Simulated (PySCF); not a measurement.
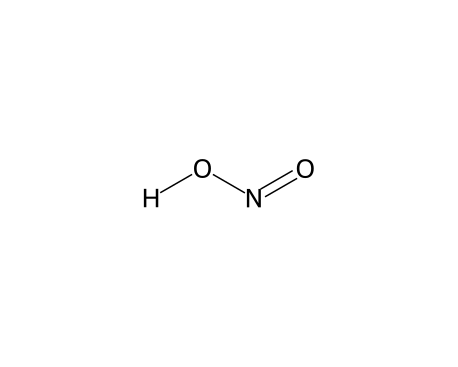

2D structure.

Question: Transcribe the drawing into SMILES.

Answer: O=NO

Question: Give the formula, hydrogens included.

Answer: HNO2.

Question: An optimisation with PBE0/def2-TZVP gave a structure of which point group?

Answer: Cs.

More results for the same structure follow; atom numbers are the same in all pictures, views and colours differ. The computed structure is the end point of a PBE0/def2-TZVP optimisation.

Bond orders

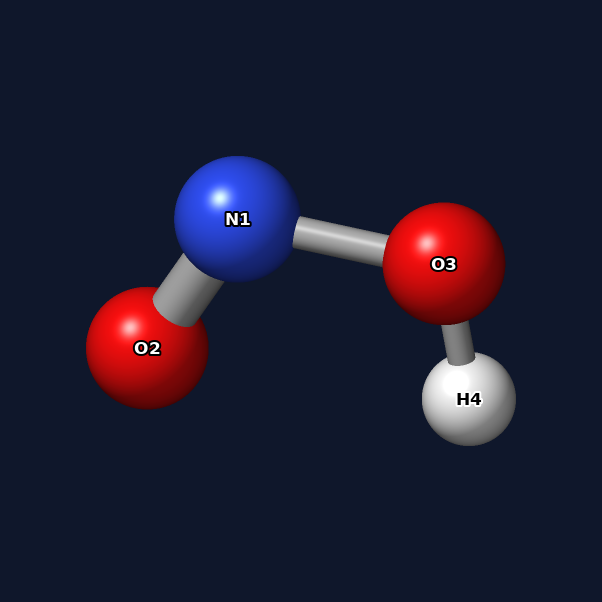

The thickness of each stick grows with its Mayer bond order. Method: PBE0/def2-TZVP (PySCF 2.14.0).

Question: Which bond has the highest Mayer bond order?

Answer: N1–O2, 1.82, at a length of 1.174 Å.

Question: Which bond has the lowest Mayer bond order?

Answer: O3–H4, 0.85, at 0.979 Å.

List the Mayer bond orders of N1–O2, N1–O3, O3–H4.

| bond | Mayer order | length (Å) |
| --- | --- | --- |
| N1–O2 | 1.82 | 1.174 |
| N1–O3 | 1.06 | 1.361 |
| O3–H4 | 0.85 | 0.979 |

Electronic properties

Properties computed with RKS-based PBE0, N def2-TZVP, O def2-TZVP, H def2-TZVP; non-relativistic; density fitting (PySCF 2.14.0).

What does the calculation give?

- dipole moment: 1.62 D
- HOMO energy (Kohn–Sham orbital): −8.43 eV
- LUMO energy (Kohn–Sham orbital): −2.21 eV
- HOMO–LUMO gap: 6.23 eV
- mean static polarisability: 17.3 bohr³
- ideal-gas entropy at 298 K (rigid rotor, harmonic): 246.5 J/(mol K)
- harmonic zero-point energy: 54.3 kJ/mol

Vibrations

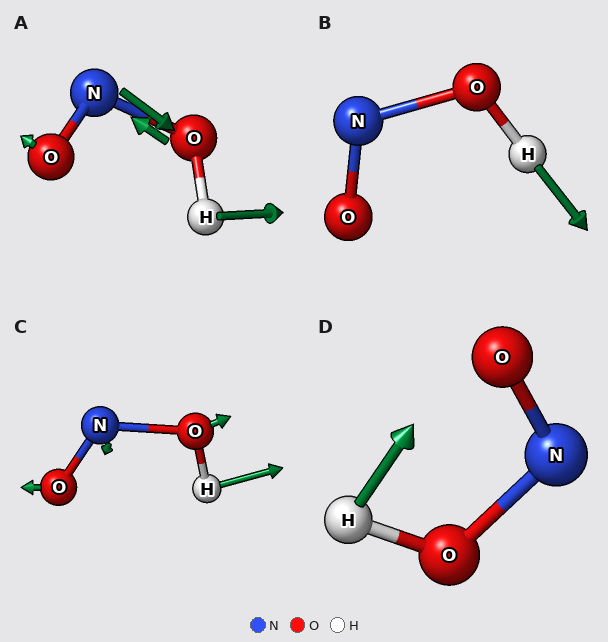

4 normal modes of one molecule or complex, as arrows. Harmonic vibrations computed with RKS-based PBE0, N def2-TZVP, O def2-TZVP, H def2-TZVP; non-relativistic; density fitting (PySCF 2.14.0) at a stationary point of the same level.

Question: Match the panels to the wavenumbers 679 cm⁻¹, 949 cm⁻¹, 1357 cm⁻¹, 3612 cm⁻¹.

Answer: A: 949 cm⁻¹
B: 3612 cm⁻¹, O–H stretching
C: 679 cm⁻¹
D: 1357 cm⁻¹, H–O–N bending

Thermal motion

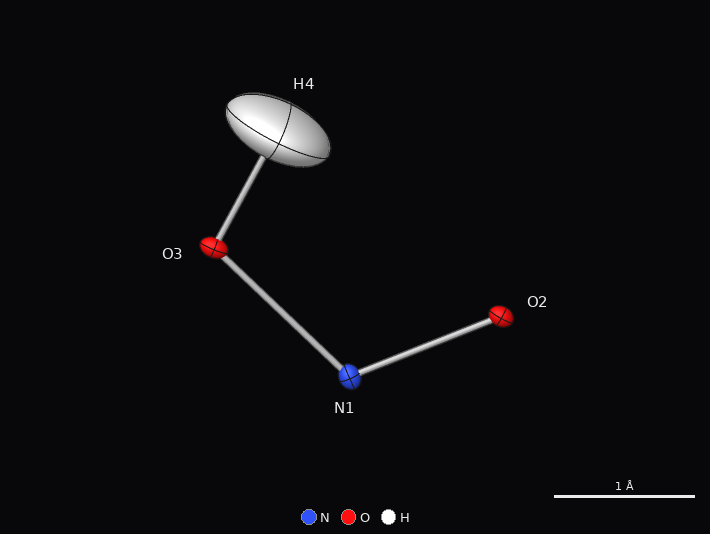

Displacement ellipsoids at the 50 % level, enlarged 2 times, from the internal vibrations of the free molecule (harmonic, no overall translation or rotation; no half-axis is drawn under 0.075 Å). Vibrations computed with RKS-based PBE0, N def2-TZVP, O def2-TZVP, H def2-TZVP; non-relativistic; density fitting (PySCF 2.14.0). Temperature: 600 K.

Question: Which atom moves most?

Answer: H4, with U_eq = 0.0156 Å².

Question: Does H4 move more along its bond or across it?

Answer: Across it: the root-mean-square amplitude is 0.067 Å along the bond and up to 0.157 Å across, since bending and torsion are softer than stretching.

Give the displacement parameters, one line for each set of equivalent atoms.

```csv
atom,U_eq (Å²),rms amplitudes (Å)
N1,0.00064,"0.016, 0.026, 0.032"
O2,0.00041,"0.009, 0.015, 0.031"
O3,0.00054,"0.014, 0.015, 0.035"
H4,0.0156,"0.067, 0.133, 0.157"
```

Cost: the PySCF run behind this (4 atoms in its input) needed 33 s of wall time on 2 threads of Arm Neoverse V2. The host was shared with other jobs, which can slow a run.
